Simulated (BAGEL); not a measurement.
# C2H3F3 (1,1,2-trifluoroethane): HF/3-21G (density fitting with qzvpp-jkfit)

Aim: the energy change on altering one bond length of C2H3F3 (1,1,2-trifluoroethane) at HF/3-21G (density fitting with qzvpp-jkfit), from 2 runs. 

Program for the calculation: BAGEL 1.2.2.

3 further runs of the same task are left out: 3 that didn't finish.

**1. The molecule**

C2H3F3 has 8 atoms, charge 0, and is taken as a singlet. As SMILES, `FCC(F)F`. The coordinates come from a PBE0-D4/def2-TZVP relaxation. This is one conformer, not always the lowest.

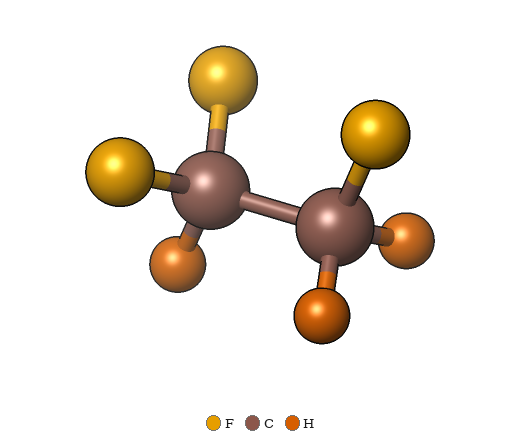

The structure, seen from a chosen angle (fluorine amber, carbon brown, hydrogen orange).

**2. A single-point energy at HF/3-21G (density fitting with qzvpp-jkfit)**

hf.json reads:

```json
{ "bagel" : [

{
  "title" : "molecule",
  "basis" : "3-21g",
  "df_basis" : "qzvpp-jkfit",
  "angstrom" : true,
  "geometry" : [
    { "atom" : "F", "xyz" : [      -0.985900,       1.458500,       0.050800 ] },
    { "atom" : "C", "xyz" : [       0.087900,       0.678700,       0.379800 ] },
    { "atom" : "C", "xyz" : [      -0.007400,      -0.670200,      -0.285700 ] },
    { "atom" : "F", "xyz" : [      -1.136200,      -1.311100,       0.094600 ] },
    { "atom" : "F", "xyz" : [      -0.044700,      -0.536600,      -1.631300 ] },
    { "atom" : "H", "xyz" : [       0.112100,       0.539700,       1.464900 ] },
    { "atom" : "H", "xyz" : [       1.006200,       1.174300,       0.050700 ] },
    { "atom" : "H", "xyz" : [       0.852800,      -1.298700,      -0.023800 ] }
  ]
},

{
  "title" : "hf"
},

{
  "title" : "print",
  "file" : "orbitals.molden",
  "orbitals" : true
}

]}
```

On the command line:

```bash
$ BAGEL_NUM_THREADS=1 BAGEL hf.json > hf.out
```

Log:

```text
* using 1 threads per process

  ===============================================================
  ===============================================================

  *** Geometry ***

  { "atom" : "F", "xyz" : [     -1.863081,      2.756166,      0.095998 ] },
  { "atom" : "C", "xyz" : [      0.166107,      1.282557,      0.717718 ] },
  { "atom" : "C", "xyz" : [     -0.013984,     -1.266494,     -0.539895 ] },
  { "atom" : "F", "xyz" : [     -2.147107,     -2.477620,      0.178768 ] },
  { "atom" : "F", "xyz" : [     -0.084471,     -1.014027,     -3.082710 ] },
  { "atom" : "H", "xyz" : [      0.211838,      1.019885,      2.768260 ] },
  { "atom" : "H", "xyz" : [      1.901442,      2.219105,      0.095809 ] },
  { "atom" : "H", "xyz" : [      1.611558,     -2.454187,     -0.044975 ] },

  Number of auxiliary basis functions:      435

  Since a DF basis is specified, we compute 2- and 3-index integrals:
    o Being stored without compression. Storage requirement is 0.009 GB

  Number of basis functions:       51
  Number of electrons      :       42

    * METHOD: MOLECULE                             0.17

  *** RHF ***

  === Nuclear Repulsion ===
   194.0360020086

      * DIIS with orbital gradients will be used.

  === RHF iteration (3-21g) ===
      0       -373.55901171          0.02993122           0.03
      1       -373.68907079          0.01782414           0.03
      2       -373.74151554          0.00173094           0.03
      3       -373.74259933          0.00030845           0.03
      4       -373.74264143          0.00011377           0.03
      5       -373.74264615          0.00002632           0.03
      6       -373.74264642          0.00000763           0.03
      7       -373.74264644          0.00000178           0.03
      8       -373.74264644          0.00000043           0.03
      9       -373.74264644          0.00000018           0.03
     10       -373.74264644          0.00000007           0.03
     11       -373.74264644          0.00000002           0.03
     12       -373.74264644          0.00000001           0.03
    * SCF iteration converged.

    * Permanent dipole moment:
           (   -1.288778,     0.099671,    -0.770431) a.u.

    * METHOD: HF                                   0.49

    * METHOD: PRINT                                0.01

  ===============================================================
```

Run time: 1.5 s. Hardware: 1 thread of Intel Xeon 6975P-C (Granite Rapids), shared host; peak memory 0.08 GiB.

**3. The distorted shape**

calc.json reads:

```json
{ "bagel": [

{
  "title": "molecule",
  "basis": "3-21g",
  "df_basis": "qzvpp-jkfit",
  "angstrom": true,
  "geometry": [
    { "atom": "F", "xyz": [      -1.720540,       1.062020,       0.314080 ] },
    { "atom": "C", "xyz": [      -0.646740,       0.282220,       0.643080 ] },
    { "atom": "C", "xyz": [      -0.742040,      -1.066680,      -0.022420 ] },
    { "atom": "F", "xyz": [      -1.870840,      -1.707580,       0.357880 ] },
    { "atom": "F", "xyz": [      -0.779340,      -0.933080,      -1.368020 ] },
    { "atom": "H", "xyz": [      -0.622540,       0.143220,       1.728180 ] },
    { "atom": "H", "xyz": [       1.006200,       1.174300,       0.050700 ] },
    { "atom": "H", "xyz": [       0.118160,      -1.695180,       0.239480 ] }
  ]
},

{ "title": "hf" },

{ "title": "print", "file": "orbitals.molden", "orbitals": true }

]}
```

On the command line:

```bash
$ BAGEL_NUM_THREADS=1 BAGEL calc.json > calc.out
```

Log:

```text
* using 1 threads per process

  ===============================================================
  ===============================================================

  *** Geometry ***

  { "atom" : "F", "xyz" : [     -3.251349,      2.006927,      0.593525 ] },
  { "atom" : "C", "xyz" : [     -1.222161,      0.533319,      1.215245 ] },
  { "atom" : "C", "xyz" : [     -1.402252,     -2.015733,     -0.042368 ] },
  { "atom" : "F", "xyz" : [     -3.535375,     -3.226859,      0.676295 ] },
  { "atom" : "F", "xyz" : [     -1.472739,     -1.763266,     -2.585183 ] },
  { "atom" : "H", "xyz" : [     -1.176430,      0.270647,      3.265787 ] },
  { "atom" : "H", "xyz" : [      1.901442,      2.219105,      0.095809 ] },
  { "atom" : "H", "xyz" : [      0.223290,     -3.203426,      0.452552 ] },

  Number of auxiliary basis functions:      435

  Since a DF basis is specified, we compute 2- and 3-index integrals:
    o Being stored without compression. Storage requirement is 0.009 GB

  Number of basis functions:       51
  Number of electrons      :       42

    * METHOD: MOLECULE                             0.16

  *** RHF ***

  === Nuclear Repulsion ===
   191.0478022924

      * DIIS with orbital gradients will be used.

  === RHF iteration (3-21g) ===
      0       -373.40317215          0.03033037           0.04
      1       -373.53265332          0.01897414           0.04
      2       -373.59234520          0.00204707           0.03
      3       -373.59398268          0.00060792           0.03
      4       -373.59410116          0.00022396           0.04
      5       -373.59412258          0.00003921           0.03
      6       -373.59412329          0.00001381           0.03
      7       -373.59412333          0.00000345           0.03
      8       -373.59412334          0.00000123           0.03
      9       -373.59412334          0.00000046           0.03
     10       -373.59412334          0.00000015           0.03
     11       -373.59412334          0.00000006           0.02
     12       -373.59412334          0.00000002           0.02
     13       -373.59412334          0.00000001           0.02
    * SCF iteration converged.

    * Permanent dipole moment:
           (   -0.987894,     0.252463,    -0.844763) a.u.

    * METHOD: HF                                   0.53

    * METHOD: PRINT                                0.00

  ===============================================================
```

It took 1.7 s on 1 thread of Intel Xeon 6975P-C (Granite Rapids), shared host; peak memory 0.08 GiB.

**4. Summary of results**

Level: HF/3-21G (density fitting with qzvpp-jkfit).

| quantity | value |
| --- | --- |
| first shape: total energy | -373.74265 Eh |
| first shape: dipole moment | 3.82 D |
| first shape: HOMO energy | -13.76 eV |
| first shape: LUMO energy | 6.80 eV |
| first shape: HOMO–LUMO gap | 20.56 eV |
| distorted shape: total energy | -373.59412 Eh |
| distorted shape: dipole moment | 3.37 D |
| distorted shape: HOMO energy | -11.20 eV |
| distorted shape: LUMO energy | 1.43 eV |
| distorted shape: HOMO–LUMO gap | 12.63 eV |
| energy change with the C2–H7 bond stretched from 1.094 to 1.970 Å | 4.042 eV |

**Reading.** With the C2–H7 bond stretched from 1.094 to 1.970 Å the energy rises by 4.04 eV (390 kJ/mol). The first shape isn't relaxed at this level, so the change isn't measured from a minimum. A restricted reference can't describe the breaking bond well at this length.
